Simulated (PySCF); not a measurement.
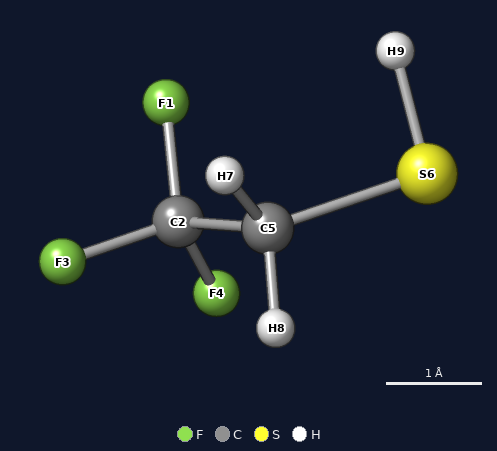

**Figure 1.** The structure as given in the input (ball-and-stick view, seen at a tilt; atoms are numbered from 1 in the order of the input).

# What a change does: NMR shielding calculation on C2H3F3S

System: C2H3F3S (2,2,2-trifluoroethanethiol), SMILES FC(F)(F)CS.
Method of the first run: GIAO PBE0/cc-pVDZ NMR shielding, non-relativistic, gas phase (PySCF 2.14.0).

The geometry comes from this level: PBE0-D3(BJ)/def2-SVP. Text and figures count atoms from 1; the logs count them from 0 in places.

### Input, the first run
```
{"job": {"kind": "nmr", "xc": "PBE0", "basis": "cc-pVDZ", "pop": true}, "charge": 0, "multiplicity": 1}
F     -1.365742     0.237015     0.964354
C     -0.835666    -0.375689    -0.098875
F     -1.145870    -1.674306    -0.008995
F     -1.430653     0.109647    -1.184191
C      0.665871    -0.206999    -0.140558
S      1.221887     1.510274    -0.231435
H      1.094348    -0.726111     0.728479
H      1.037566    -0.706358    -1.046342
H      0.794780     1.858371     1.001206
```

The first line tells a small driver script what to run in PySCF; the rest is the geometry in Å.

Hardware: 1 CPU thread, shared host.

### Output (the first run)
```
coarse grid: 8920 points
cycle   1  E = -775.1198257921  dE =  9.029e-01  |g| = 8.682e-01  |ddm| = 5.117e+00
cycle   2  E = -774.9930876458  dE =  1.267e-01  |g| = 1.260e+00  |ddm| = 2.746e+00
cycle   3  E = -775.2512348124  dE = -2.581e-01  |g| = 5.493e-02  |ddm| = 1.614e+00
cycle   4  E = -775.2517396467  dE = -5.048e-04  |g| = 3.088e-02  |ddm| = 1.467e-01
cycle   5  E = -775.2519779535  dE = -2.383e-04  |g| = 5.524e-03  |ddm| = 5.638e-02
cycle   6  E = -775.2519862873  dE = -8.334e-06  |g| = 1.159e-03  |ddm| = 1.215e-02
final grid: 85096 points
cycle   7  E = -775.2593845273  dE = -2.334e-05  |g| = 7.993e-03  |ddm| = 4.824e-02
cycle   8  E = -775.2593724597  dE =  1.207e-05  |g| = 1.112e-02  |ddm| = 2.947e-02
cycle   9  E = -775.2593991329  dE = -2.667e-05  |g| = 6.146e-04  |ddm| = 1.628e-02
cycle  10  E = -775.2593992216  dE = -8.870e-08  |g| = 1.542e-04  |ddm| = 1.531e-03
cycle  11  E = -775.2593992265  dE = -4.865e-09  |g| = 3.709e-05  |ddm| = 2.912e-04
cycle  12  E = -775.2593992268  dE = -3.256e-10  |g| = 1.245e-05  |ddm| = 6.808e-05
converged SCF energy = -775.2593992268

GIAO shielding tensors (ppm)
atom      isotropic    diamagn.    paramagn.     s11        s22        s33       span
  0 F      286.346     472.665    -186.320    208.460    294.723    355.854    147.394
  1 C       70.579     246.542    -175.963     67.737     70.924     73.075      5.338
  2 F      276.492     471.037    -194.545    197.907    280.518    351.051    153.144
  3 F      284.474     471.128    -186.653    210.782    290.069    352.572    141.790
  4 C      163.685     249.615     -85.930    142.364    163.205    185.485     43.121
  5 S      667.818    1055.337    -387.519    556.660    594.591    852.203    295.543
  6 H       28.627      30.515      -1.887     22.710     28.561     34.611     11.901
  7 H       29.140      29.858      -0.718     24.019     28.517     34.886     10.867
  8 H       29.763      29.911      -0.148     22.203     28.328     38.758     16.555
```

The input of the second run differs as follows (lines with − go, lines with + come):
```diff
-"basis": "cc-pVDZ"
+"basis": "aug-cc-pVDZ"
```

How does the second run compare with the first run?

The total energy of the second run is 21.3 kcal/mol lower, which measures the change of settings and not a stability. The HOMO goes from −7.32 to −7.51 eV. The LUMO goes from 0.58 to −0.37 eV. The dipole moment goes from 1.58 to 1.67 D. Of all shieldings, the largest change is that of F1, by −11.0 ppm. Diffuse functions give room to the loosely bound empty orbitals, which lowers the LUMO. The number of SCF iterations is the same. The basis functions go from 103 to 169.

### Output (the second run)
```
coarse grid: 8920 points
cycle   1  E = -775.1727821032  dE =  9.003e-01  |g| = 7.957e-01  |ddm| = 5.447e+00
cycle   2  E = -775.0637513948  dE =  1.090e-01  |g| = 1.171e+00  |ddm| = 2.548e+00
cycle   3  E = -775.2851970082  dE = -2.214e-01  |g| = 5.514e-02  |ddm| = 1.516e+00
cycle   4  E = -775.2856842940  dE = -4.873e-04  |g| = 3.003e-02  |ddm| = 1.434e-01
cycle   5  E = -775.2859007581  dE = -2.165e-04  |g| = 5.495e-03  |ddm| = 5.572e-02
cycle   6  E = -775.2859089774  dE = -8.219e-06  |g| = 1.284e-03  |ddm| = 1.076e-02
final grid: 85096 points
cycle   7  E = -775.2933182809  dE = -2.822e-05  |g| = 8.156e-03  |ddm| = 9.774e-02
cycle   8  E = -775.2933047742  dE =  1.351e-05  |g| = 1.148e-02  |ddm| = 3.194e-02
cycle   9  E = -775.2933335465  dE = -2.877e-05  |g| = 6.574e-04  |ddm| = 1.725e-02
cycle  10  E = -775.2933336395  dE = -9.303e-08  |g| = 1.868e-04  |ddm| = 1.563e-03
cycle  11  E = -775.2933336466  dE = -7.075e-09  |g| = 4.360e-05  |ddm| = 3.438e-04
cycle  12  E = -775.2933336471  dE = -4.688e-10  |g| = 1.508e-05  |ddm| = 8.609e-05
converged SCF energy = -775.2933336471

GIAO shielding tensors (ppm)
atom      isotropic    diamagn.    paramagn.     s11        s22        s33       span
  0 F      275.334     470.215    -194.881    193.004    281.074    351.924    158.920
  1 C       69.464     231.968    -162.504     67.258     69.703     71.431      4.173
  2 F      267.554     472.961    -205.407    184.371    267.951    350.340    165.969
  3 F      276.781     471.067    -194.287    197.042    280.599    352.701    155.660
  4 C      162.051     240.343     -78.292    141.782    162.825    181.546     39.764
  5 S      669.123    1049.029    -379.906    553.755    596.169    857.447    303.692
  6 H       28.203      31.467      -3.264     22.228     28.156     34.226     11.998
  7 H       28.827      30.639      -1.812     23.634     28.230     34.615     10.981
  8 H       29.544      26.373       3.171     22.186     28.234     38.213     16.026
```

### The two runs side by side

| quantity | the first run | the second run |
| --- | --- | --- |
| outcome | converged | converged |
| total energy (hartree) | −775.259399 | −775.293334 |
| HOMO (eV) | −7.32 | −7.51 |
| LUMO (eV) | 0.58 | −0.37 |
| dipole moment (D) | 1.58 | 1.67 |
| shielding of F1 (ppm) | 286.3 | 275.3 |
| shielding of C2 (ppm) | 70.6 | 69.5 |
| shielding of F3 (ppm) | 276.5 | 267.6 |
| shielding of F4 (ppm) | 284.5 | 276.8 |
| shielding of C5 (ppm) | 163.7 | 162.1 |
| shielding of S6 (ppm) | 667.8 | 669.1 |
| shielding of H7 (ppm) | 28.6 | 28.2 |
| SCF iterations | 12 | 12 |
| basis functions | 103 | 169 |
| wall time (shared host) | 7.2 s | 14 s |
